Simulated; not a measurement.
# YW: a trial structure relaxed, part 2 of 3

Where does YW go from the start given, CuAu (L1_0) type (P4/mmm, No. 123)?

DFT r2SCAN, scalar-relativistic, plane waves, PAW. The steps go on from the part before.

### Step 3. The relaxation

input.yaml

```yaml
crystal:
  lattice:
    - [3.2433901536, 0.0, 0.0]
    - [0.0, 3.2433901536, 0.0]
    - [0.0, 0.0, 4.2511578085]
  atoms:
    - { symbol: "Y", position: [0.5, 0.5, 0.5] }
    - { symbol: W, position: [0.0, 0.0, 0.0] }
basis:
  ecutwfc: 500
kpoints:
  mp_grid: { grid: [18, 18, 14] }
hamiltonian:
  xc: r2scan
scf:
  occupations: { method: gaussian, width: 0.1 }
output:
  forces: true
  stress: true
  eigenvalues: true
  write_density: true
  write_potential: true
  elf: true
  volumetric_format: npy
relax:
  adjacent_minimum: "off"
  f_tol: 0.01
  max_steps: 80
  cell: { stress_tol: 0.05 }
```

Command:

```sh
$ dft run input.yaml --threads 1 --pin off --max-ram 2560MiB --backend cpu --events-out ev --progress --plain --runs-dir out
```

Log:

```text
Warning: RAYON_NUM_THREADS=1 ignored (pool sized by the plan → 1); use --threads N
Engine: dft, x86_64-unknown-linux-gnu
Pseudopotentials: kind: paw
Pseudopotential: Y, paw, valence charge 11, recommended cutoff 500 eV (meta_gga), Y.paw
Pseudopotential: W, paw, valence charge 14, recommended cutoff 500 eV (meta_gga), W.paw
Functional definition: r2SCAN
  parameter k0 = 0.174
  parameter k1 = 0.065
  parameter a1 = 4.9479
  exchange = r2scan_x(k0 = k0, k1 = k1, a1 = a1)
  correlation = r2scan_c
Crystal: 2 atoms, lattice volume = 44.720 Å³
Basis set: ecut = 500 eV, 1155 PW (Γ), exchange–correlation on 96×96×128 points (64 copies of the dense FFT grid, shifted against one another)
Bands: 17, of which v1, the nominal top of the filled ones, is band 13 counted from 1 (12 counted from 0)
Symmetry: 16 space group operations
Space group: P4/mmm (ITA 123), of the structure as read, at distance tolerance 3.5e-5 Å
k-points: 440 of 4536
Non-local potential: Y, projectors of the file, l = 0: 3, l = 1: 2, l = 2: 2, l = 3: 1
Non-local potential: W, projectors of the file, l = 0: 3, l = 1: 2, l = 2: 2, l = 3: 1
PAW form: soft (Blöchl's): semilocal exchange-correlation on the pseudo side does not see the compensation charge
PAW frozen core: Y, regenerated for the run's functional (the file was generated under x = pbe(κ = 0.804, μ = 0.2195149727645171), c = pbe(β = 0.06672455060314922))
PAW frozen core: W, regenerated for the run's functional (the file was generated under x = pbe(κ = 0.804, μ = 0.2195149727645171), c = pbe(β = 0.06672455060314922))
PAW one-centre angular grid: Y, 590 points (default); XC on 160 Gauss nodes
PAW one-centre angular grid: W, 590 points (default); XC on 160 Gauss nodes
Initial density: superposition of atomic densities (neutral atoms: chi_scale 0, normalization atom), corrected by the library's trained network
Initial wavefunctions: pseudopotential atomic-orbital guess
Functional: x = r2scan, c = r2scan; τ floored in thin density (d = 2e-4 eV/Å³)
SCF iter   1: F=—  HF=-14254.952857 eV  |F-HF|=—  |Δ(HF+E_count)|=         —  Δρ=1.29e-2  dr2=1.84e-1  dr2_τ=3.28e-2  ethr=1.77e-3  ⟨swp⟩=5.0  Hψ=33184  notcnv=0
preconditioner: auto → Kerker (q_TF=auto, 2.476 Å⁻¹)  [metal: Δε(μ)=0.002 eV  Ē_g=4.201 eV  σ=0.100 eV  W_gap=0.01  n_scr=14 (ndim 8)  ℏωp=16.7 eV  f_vac=0.000  D(μ)=3.04/eV (n_scr^D=28)]
SCF iter   2: F=—  HF=-14254.990306 eV  |F-HF|=—  |Δ(HF+E_count)|=   3.74e-2  Δρ=5.02e-3  dr2=1.98e-2  dr2_τ=3.91e-3  ethr=7.36e-4  ⟨swp⟩=2.0  Hψ=12767  notcnv=0  defer=61
SCF iter   3: F=—  HF=-14254.992322 eV  |F-HF|=—  |Δ(HF+E_count)|=   2.02e-3  Δρ=2.34e-3  dr2=2.99e-3  dr2_τ=1.53e-4  ethr=7.93e-5  ⟨swp⟩=1.8  Hψ=8705  notcnv=0  defer=61
SCF iter   4: F=—  HF=-14254.992513 eV  |F-HF|=—  |Δ(HF+E_count)|=   1.91e-4  Δρ=4.65e-4  dr2=9.19e-5  dr2_τ=5.36e-6  ethr=1.19e-5  ⟨swp⟩=2.7  Hψ=12640  notcnv=0  defer=61
SCF iter   5: F=—  HF=-14254.992532 eV  |F-HF|=—  |Δ(HF+E_count)|=   1.89e-5  Δρ=1.10e-4  dr2=8.51e-6  dr2_τ=6.55e-7  ethr=3.67e-7  ⟨swp⟩=2.2  Hψ=10015  notcnv=0  defer=61
SCF iter   6: F=—  HF=-14254.992532 eV  |F-HF|=—  |Δ(HF+E_count)|=   3.35e-7  Δρ=2.77e-5  dr2=7.33e-7  dr2_τ=5.75e-8  ethr=3.40e-8  ⟨swp⟩=2.0  Hψ=9433  notcnv=0  defer=61
SCF iter   7: F=-14254.992532 eV  HF=-14254.992532 eV  |F-HF|=4.19e-9  |Δ(HF+E_count)|=   2.33e-8  Δρ=8.91e-6  dr2=4.03e-8  dr2_τ=1.93e-9  ethr=4.00e-10  ⟨swp⟩=10.0  Hψ=49094  notcnv=0
SCF 1 converged in 7 iterations: F = -14254.992532 eV  dr2 = 4.03e-8
relax step   1: F+E_penalty+E_count = -14254.99253188 eV  Δ(F+E_penalty+E_count) = +0.000e0 eV  max|allowed force component| = 6.311e-30 eV/Å  Δτ_max = 0.0000 Å  P = -3.210 GPa  Ω = 44.720 Å³  (7 SCF iters, dr2 threshold 1.00e-7 eV, accepted)
Crystal: 2 atoms, lattice volume = 41.788 Å³
Basis set: ecut = 500 eV, 1057 PW (Γ), exchange–correlation on 96×96×128 points (64 copies of the dense FFT grid, shifted against one another)
Initial density: handed on by an earlier stage of this run
Initial wavefunctions: those handed on with the density
iter 1 solved again at ethr=3.96e-4 eV; its pass at ethr=3.10e-3 eV (dr2=9.90e-2 eV) is discarded
SCF iter   1: F=—  HF=-14254.876307 eV  |F-HF|=—  |Δ(HF+E_count)|=         —  Δρ=9.96e-3  dr2=9.77e-2  dr2_τ=2.02e-1  ethr=3.96e-4  ⟨swp⟩=1.0  Hψ=52652  notcnv=0
preconditioner: auto → Kerker (q_TF=auto, 2.504 Å⁻¹)  [metal: Δε(μ)=0.014 eV  Ē_g=4.377 eV  σ=0.100 eV  W_gap=0.08  n_scr=14 (ndim 8)  ℏωp=17.2 eV  f_vac=0.000  D(μ)=2.17/eV (n_scr^D=20)]
SCF iter   2: F=—  HF=-14255.142954 eV  |F-HF|=—  |Δ(HF+E_count)|=   2.67e-1  Δρ=6.58e-3  dr2=1.28e-2  dr2_τ=3.37e-3  ethr=3.91e-4  ⟨swp⟩=2.0  Hψ=13839  notcnv=0  defer=1
SCF iter   3: F=—  HF=-14255.146810 eV  |F-HF|=—  |Δ(HF+E_count)|=   3.86e-3  Δρ=3.69e-3  dr2=4.21e-3  dr2_τ=2.07e-4  ethr=5.11e-5  ⟨swp⟩=1.0  Hψ=7591  notcnv=0  defer=1
SCF iter   4: F=—  HF=-14255.148306 eV  |F-HF|=—  |Δ(HF+E_count)|=   1.50e-3  Δρ=4.17e-4  dr2=8.89e-5  dr2_τ=4.03e-6  ethr=1.69e-5  ⟨swp⟩=2.1  Hψ=10150  notcnv=0  defer=1
SCF iter   5: F=—  HF=-14255.148327 eV  |F-HF|=—  |Δ(HF+E_count)|=   2.11e-5  Δρ=1.75e-4  dr2=9.22e-6  dr2_τ=8.48e-7  ethr=3.56e-7  ⟨swp⟩=2.1  Hψ=9780  notcnv=0  defer=1
SCF iter   6: F=—  HF=-14255.148334 eV  |F-HF|=—  |Δ(HF+E_count)|=   6.73e-6  Δρ=3.10e-5  dr2=7.53e-7  dr2_τ=8.29e-8  ethr=3.69e-8  ⟨swp⟩=2.2  Hψ=12365  notcnv=0  defer=1
SCF iter   7: F=-14255.148334 eV  HF=-14255.148334 eV  |F-HF|=7.07e-9  |Δ(HF+E_count)|=   5.43e-8  Δρ=1.04e-5  dr2=5.39e-8  dr2_τ=2.73e-9  ethr=8.00e-10  ⟨swp⟩=9.5  Hψ=50633  notcnv=0
SCF 2 converged in 7 iterations: F = -14255.148334 eV  dr2 = 5.39e-8
relax step   2: F+E_penalty+E_count = -14255.14833405 eV  Δ(F+E_penalty+E_count) = -1.558e-1 eV  max|allowed force component| = 2.317e-30 eV/Å  Δτ_max = 0.0000 Å  P = +3.260 GPa  Ω = 41.788 Å³  energy of the carried Pulay correction = +1.316e-3 eV  (7 SCF iters, dr2 threshold 2.00e-7 eV, accepted)
Crystal: 2 atoms, lattice volume = 41.704 Å³
Basis set: ecut = 500 eV, 1073 PW (Γ), exchange–correlation on 96×96×128 points (64 copies of the dense FFT grid, shifted against one another)
iter 1 solved again at ethr=1.71e-4 eV; its pass at ethr=3.10e-3 eV (dr2=4.27e-2 eV) is discarded
SCF iter   1: F=—  HF=-14255.204297 eV  |F-HF|=—  |Δ(HF+E_count)|=         —  Δρ=6.85e-3  dr2=4.21e-2  dr2_τ=8.80e-2  ethr=1.71e-4  ⟨swp⟩=1.0  Hψ=51685  notcnv=0
preconditioner: auto → Kerker (q_TF=auto, 2.505 Å⁻¹)  [metal: Δε(μ)=0.001 eV  Ē_g=4.399 eV  σ=0.100 eV  W_gap=0.00  n_scr=14 (ndim 8)  ℏωp=17.3 eV  f_vac=0.000  D(μ)=2.13/eV (n_scr^D=20)]
SCF iter   2: F=—  HF=-14255.295529 eV  |F-HF|=—  |Δ(HF+E_count)|=   9.12e-2  Δρ=3.38e-3  dr2=2.53e-3  dr2_τ=1.65e-3  ethr=1.68e-4  ⟨swp⟩=3.0  Hψ=14548  notcnv=0
SCF iter   3: F=—  HF=-14255.296782 eV  |F-HF|=—  |Δ(HF+E_count)|=   1.25e-3  Δρ=2.17e-3  dr2=1.18e-3  dr2_τ=4.27e-5  ethr=1.01e-5  ⟨swp⟩=1.1  Hψ=7735  notcnv=0
SCF iter   4: F=—  HF=-14255.297386 eV  |F-HF|=—  |Δ(HF+E_count)|=   6.04e-4  Δρ=3.05e-4  dr2=5.24e-5  dr2_τ=5.73e-6  ethr=4.71e-6  ⟨swp⟩=2.8  Hψ=12117  notcnv=0
SCF iter   5: F=—  HF=-14255.297383 eV  |F-HF|=—  |Δ(HF+E_count)|=   3.22e-6  Δρ=1.12e-4  dr2=5.66e-6  dr2_τ=3.09e-7  ethr=2.09e-7  ⟨swp⟩=1.5  Hψ=8207  notcnv=0
SCF iter   6: F=—  HF=-14255.297385 eV  |F-HF|=—  |Δ(HF+E_count)|=   2.43e-6  Δρ=3.03e-5  dr2=3.94e-7  dr2_τ=3.25e-8  ethr=2.27e-8  ⟨swp⟩=2.3  Hψ=10628  notcnv=0
SCF iter   7: F=-14255.297385 eV  HF=-14255.297385 eV  |F-HF|=1.27e-8  |Δ(HF+E_count)|=   7.34e-8  Δρ=8.64e-6  dr2=4.31e-8  dr2_τ=2.08e-9  ethr=8.00e-10  ⟨swp⟩=8.7  Hψ=45843  notcnv=0
SCF 3 converged in 7 iterations: F = -14255.297385 eV  dr2 = 4.31e-8
relax step   3: F+E_penalty+E_count = -14255.29738499 eV  Δ(F+E_penalty+E_count) = -1.491e-1 eV  max|allowed force component| = 4.388e-30 eV/Å  Δτ_max = 0.0000 Å  P = +2.386 GPa  Ω = 41.704 Å³  energy of the carried Pulay correction = +1.380e-3 eV  (7 SCF iters, dr2 threshold 2.00e-7 eV, accepted)
[... 11 lines left out ...]
relax step   4: F+E_penalty+E_count = -14255.39795325 eV  Δ(F+E_penalty+E_count) = -1.006e-1 eV  max|allowed force component| = 5.769e-30 eV/Å  Δτ_max = 0.0000 Å  P = +1.143 GPa  Ω = 41.758 Å³  energy of the carried Pulay correction = +1.382e-3 eV  (6 SCF iters, dr2 threshold 2.00e-7 eV, accepted)
[... 14 lines left out ...]
relax step   5: F+E_penalty+E_count = -14255.38506407 eV  Δ(F+E_penalty+E_count) = +1.289e-2 eV  max|allowed force component| = 9.565e-30 eV/Å  Δτ_max = 0.0000 Å  P = +7.031 GPa  Ω = 39.582 Å³  energy of the carried Pulay correction = +2.429e-3 eV  (9 SCF iters, dr2 threshold 2.00e-7 eV, rejected (line search))
[... 15 lines left out ...]
relax step   6: F+E_penalty+E_count = -14255.42405025 eV  Δ(F+E_penalty+E_count) = -2.610e-2 eV  max|allowed force component| = 5.596e-30 eV/Å  Δτ_max = 0.0000 Å  P = +0.427 GPa  Ω = 41.839 Å³  energy of the carried Pulay correction = +1.358e-3 eV  (10 SCF iters, accepted)
[... 13 lines left out ...]
relax step   7: F+E_penalty+E_count = -14255.43428977 eV  Δ(F+E_penalty+E_count) = -1.024e-2 eV  max|allowed force component| = 7.889e-31 eV/Å  Δτ_max = 0.0000 Å  P = -0.064 GPa  Ω = 41.849 Å³  energy of the carried Pulay correction = +1.366e-3 eV  (7 SCF iters, dr2 threshold 2.00e-7 eV, accepted)
[... 9 lines left out ...]
relax step   8: F+E_penalty+E_count = -14255.43439943 eV  Δ(F+E_penalty+E_count) = -1.097e-4 eV  max|allowed force component| = 1.293e-29 eV/Å  Δτ_max = 0.0000 Å  P = +0.004 GPa  Ω = 41.811 Å³  energy of the carried Pulay correction = +1.384e-3 eV  (5 SCF iters, dr2 threshold 6.99e-8 eV, accepted)
Basis set: ecut = 500 eV, 1051 PW (Γ), exchange–correlation on 96×96×160 points (64 copies of the dense FFT grid, shifted against one another)
Initial wavefunctions: pseudopotential atomic-orbital guess (no wavefunctions were taken with the density)
iter 1 solved again at ethr=1.02e-7 eV; its pass at ethr=3.10e-3 eV (dr2=2.55e-5 eV) is discarded
SCF iter   1: F=—  HF=-14255.435052 eV  |F-HF|=—  |Δ(HF+E_count)|=         —  Δρ=6.04e-4  dr2=1.65e-5  dr2_τ=1.53e-4  ethr=1.02e-7  ⟨swp⟩=3.2  Hψ=52611  notcnv=0
preconditioner: auto → none  [metal: Δε(μ)=0.005 eV  Ē_g=4.457 eV  σ=0.100 eV  W_gap=0.03  n_scr=6 (ndim 8)  ℏωp=17.2 eV  f_vac=0.000  D(μ)=2.54/eV (n_scr^D=20)]
SCF iter   2: F=—  HF=-14255.435106 eV  |F-HF|=—  |Δ(HF+E_count)|=   5.39e-5  Δρ=2.96e-4  dr2=4.39e-6  dr2_τ=6.11e-6  ethr=6.58e-8  ⟨swp⟩=2.4  Hψ=11740  notcnv=0
SCF iter   3: F=—  HF=-14255.435124 eV  |F-HF|=—  |Δ(HF+E_count)|=   1.82e-5  Δρ=1.52e-4  dr2=4.23e-5  dr2_τ=1.51e-6  ethr=1.76e-8  ⟨swp⟩=2.0  Hψ=12143  notcnv=0  recentre
SCF iter   4: F=—  HF=-14255.435119 eV  |F-HF|=—  |Δ(HF+E_count)|=   4.94e-6  Δρ=2.35e-5  dr2=5.73e-8  dr2_τ=3.93e-8  ethr=1.76e-8  ⟨swp⟩=2.0  Hψ=9556  notcnv=0
SCF iter   5: F=—  HF=-14255.435119 eV  |F-HF|=—  |Δ(HF+E_count)|=   5.22e-7  Δρ=6.07e-6  dr2=6.17e-9  dr2_τ=2.68e-9  ethr=2.29e-10  ⟨swp⟩=2.0  Hψ=11677  notcnv=0
SCF iter   6: F=—  HF=-14255.435119 eV  |F-HF|=—  |Δ(HF+E_count)|=   4.87e-9  Δρ=1.69e-6  dr2=1.33e-9  dr2_τ=2.22e-10  ethr=2.47e-11  ⟨swp⟩=2.4  Hψ=10752  notcnv=0
SCF iter   7: F=—  HF=-14255.435119 eV  |F-HF|=—  |Δ(HF+E_count)|=  4.26e-10  Δρ=2.73e-7  dr2=4.29e-11  dr2_τ=3.40e-12  ethr=5.34e-12  ⟨swp⟩=2.2  Hψ=9389  notcnv=0
SCF iter   8: F=-14255.435119 eV  HF=-14255.435119 eV  |F-HF|=7.28e-12  |Δ(HF+E_count)|=  2.18e-11  Δρ=4.37e-8  dr2=7.33e-13  dr2_τ=2.08e-13  ethr=1.00e-12  ⟨swp⟩=6.0  Hψ=29432  notcnv=0
SCF 9 converged in 8 iterations: F = -14255.435119 eV  dr2 = 7.33e-13
relax step   9: F+E_penalty+E_count = -14255.43511947 eV  Δ(F+E_penalty+E_count) = -7.200e-4 eV  max|allowed force component| = 1.752e-29 eV/Å  Δτ_max = 0.0000 Å  P = -0.006 GPa  Ω = 41.811 Å³  stress off target by 4.53e-2 GPa  SCF on the basis re-selected at this cell (its energy is not comparable with the rows above)  (8 SCF iters)
basis re-selected at this cell: Δ(F+E_penalty+E_count) = -7.200e-4 eV, ΔP = -0.010 GPa vs the last step (what re-selecting the basis moved, of the pressure what is left beyond the Pulay correction that the steps carried, after the strain that the cell walked since its last selection, with what the two solves' SCF thresholds leave and, on support functions, any second-order correction that the steps lacked; it is no measure of the basis error at this ecutwfc). The dense FFT grid was sized anew with the basis: this SCF ran on 24×24×40 points, the steps before it on 24×24×32, so part of this shift can come from that change (see relax.cell in the input reference). This SCF's stress stands 4.53e-2 GPa from its target on what of the cell is left free (relax.cell.stress_tol is 5.00e-2 GPa) and its largest allowed force component is 1.75e-29 eV/Å (relax.f_tol is 1.00e-2 eV/Å): within both
SCF converged after 8 iterations
Free energy (F): -14255.435119 eV
Harris-Foulkes:  -14255.435119 eV  (|F-HF|=7.28e-12)
Internal energy: -14255.422425 eV  (E = F + TS)
E sigma→0 (E₀):  -14255.428772 eV
Entropy (-TS):   -0.012694 eV (-6.347 meV/atom)
Fermi energy:    15.838949 eV
--- Per-component energies (eV) ---
  E_band       = -235.112385
  E_kinetic    = 755.989489
  E_local      = -1283.351048  (includes V_loc(G=0)·N_el)
  E_nonlocal   = 53.031855
  E_hartree    = 439.112038
  E_xc         = -416.542065
  E_vxc        = -481.548886  (∫ρ·V_xc dr)
  E_paw        = -11435.069622  (= ΣΔE_a)
  E_vpaw       = -183.101165  (= ΣTr[D̂ρ^β])
  E_aug_tail   = -0.000045  (compensation charges beyond the density's cutoff)
  E_vtau       = 25.643352  (kinetic-family band-sum trace: ∫τ·v_τ [+ j·A + Jᵃ·Aᵃ] dr)
  E_ewald      = -2367.851126
  E_core_change = -0.741902  (= ΣΔE_core)
  E_smearing   = -0.012694  (= −TS)
  E_closure    = 0.000000  (closes the sum)
  Σ components = -14255.435119   (vs F -14255.435119, Δ=0.00e0)
--- Forces (eV/Å), atoms counted from 1 ---
  atom   1  Y      0.00000000    -0.00000000     0.00000000
  atom   2  W     -0.00000000     0.00000000     0.00000000
  max |Σ_I F_I| component: 1.86e-29 eV/Å
--- Stress (GPa, compression-positive) ---
       -0.032004       0.000000       0.000000
        0.000000      -0.032004      -0.000000
        0.000000      -0.000000       0.045328
  P = ⅓ Tr σ = -0.0062 GPa (-0.062 kbar)
--- Band table (eV; the first three rows and the last of 440) ---
  k-point 0: bands = ["-59.7805", "-27.9368", "-23.3540", "-23.0580", "-23.0580", "-7.1567", "-6.4640", "-6.4640", "8.6614", "12.1970", "12.7792", "15.8211", "17.1493", "17.3107", "17.3107", "17.4969", "19.7877"]
  k-point 1: bands = ["-59.7805", "-27.9370", "-23.3534", "-23.0580", "-23.0580", "-7.1600", "-6.4641", "-6.4641", "8.7079", "12.2093", "12.7894", "15.7984", "16.9515", "17.3339", "17.3339", "17.5238", "19.7891"]
  k-point 2: bands = ["-59.7805", "-27.9378", "-23.3516", "-23.0580", "-23.0580", "-7.1691", "-6.4645", "-6.4645", "8.8439", "12.2420", "12.8184", "15.7343", "16.5303", "17.4011", "17.4011", "17.4747", "19.7932"]
  k-point 439: bands = ["-59.7142", "-27.4144", "-23.5634", "-23.5634", "-23.2270", "-8.0615", "-8.0615", "-6.6347", "12.6124", "12.9837", "14.5614", "14.5614", "15.8730", "15.8730", "16.1439", "20.0578", "21.3838"]
--- Relaxed structure (8 steps of the walk, 7 accepted, 1 SCFs on fresh bases) ---
  F+E_penalty+E_count = -14255.43511947 eV   max|allowed force component| = 1.752e-29 eV/Å   (the final SCF, on the basis selected at the relaxed cell)
  cell:  # Å, volume = 41.8113 Å³
    - [2.8875892961148586, -8.799158599504482e-34, 0.0]
    - [-8.799158599504482e-34, 2.8875892961148586, 0.0]
    - [0.0, 0.0, 5.014438506740282]
  atoms:
    - { symbol: Y, position: [0.5, 0.5, 0.5000000000000001] }
    - { symbol: W, position: [5.218958512608385e-37, -2.2267556320462446e-35, 0.0] }
```

Run time: 2.7 min. Hardware: 1 thread of Intel Xeon 6975P-C (Granite Rapids), shared host; peak memory 0.78 GiB.

Step by step:

```
step  energy from step 1 (eV/cell)  largest force component (eV/Å)  pressure (GPa)  volume (Å³)
   1                        0.0000                          0.0000           -3.21        44.72
   2                       -0.1558                          0.0000            3.26        41.79
   3                       -0.3049                          0.0000            2.39        41.70
   4                       -0.4054                          0.0000            1.14        41.76
   5                       -0.3925                          0.0000            7.03        39.58
   6                       -0.4315                          0.0000            0.43        41.84
   7                       -0.4418                          0.0000           -0.06        41.85
   8                       -0.4419                          0.0000            0.00        41.81
   9                       -0.4426                          0.0000           -0.01        41.81
```

Step 1 is the start. Step 9 repeats the geometry before it on a plane-wave basis chosen anew for that cell, so its energy need not be comparable with the rows above. Step 5 was tried and not accepted.

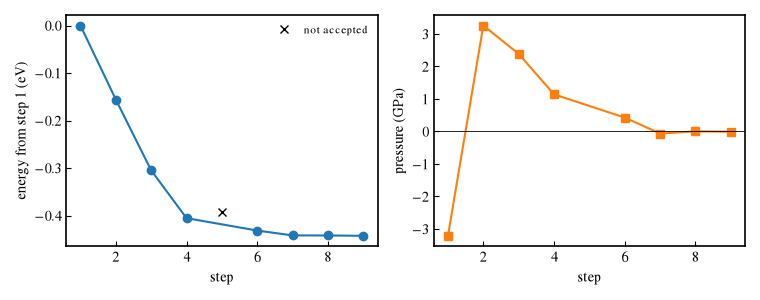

Energy and pressure along the relaxation.

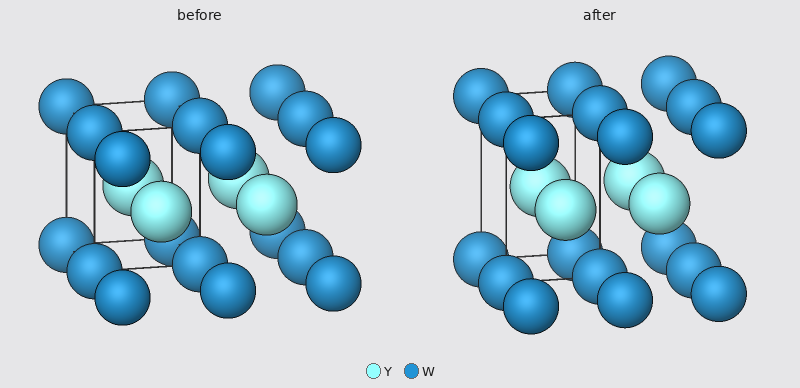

The structure before (left) and after (right) the relaxation, drawn at the same scale.

|  | before | after | change |
| --- | --- | --- | --- |
| a (Å) | 3.243 | 2.888 | -11.0 % |
| b (Å) | 3.243 | 2.888 | -11.0 % |
| c (Å) | 4.251 | 5.014 | +18.0 % |
| volume (Å³/atom) | 22.36 | 20.91 | -6.5 % |
| shortest distance (Å) | 3.127 | 2.888 | -7.7 % |
| space group (0.01 Å) | P4/mmm | P4/mmm | same |

The run keeps the 16 symmetry operations of the start, so it could not have lowered the symmetry.

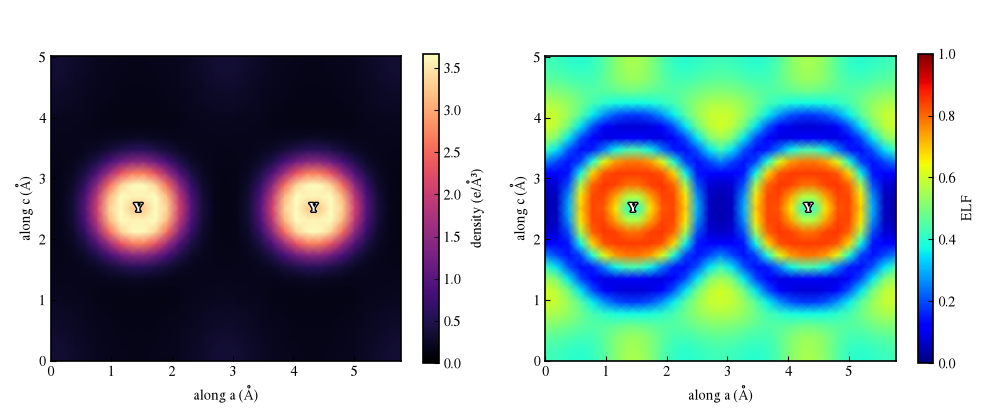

Density (left) and ELF (right) in a lattice plane of the grid's cell (edges 2.89 and 5.01 Å, at 0.500 of the third edge), which holds Y. Only atoms in the plane are labelled. Both are smooth fields of the valence electrons: close to the nuclei they are not physical.

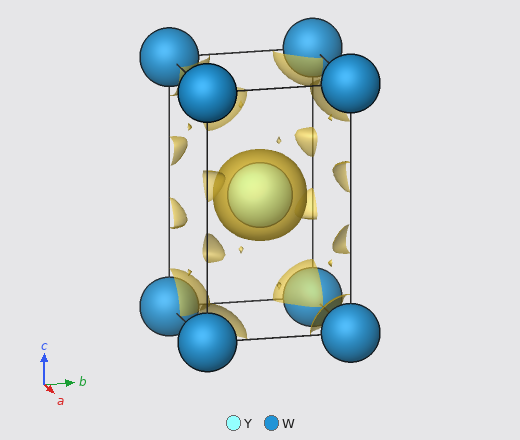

Surface of ELF = 0.61, drawn in one cell.

Maxima of ELF outside the ion cores: 0.67 between the atoms, 1.9 Å from W.

[end of part 2 of 3]
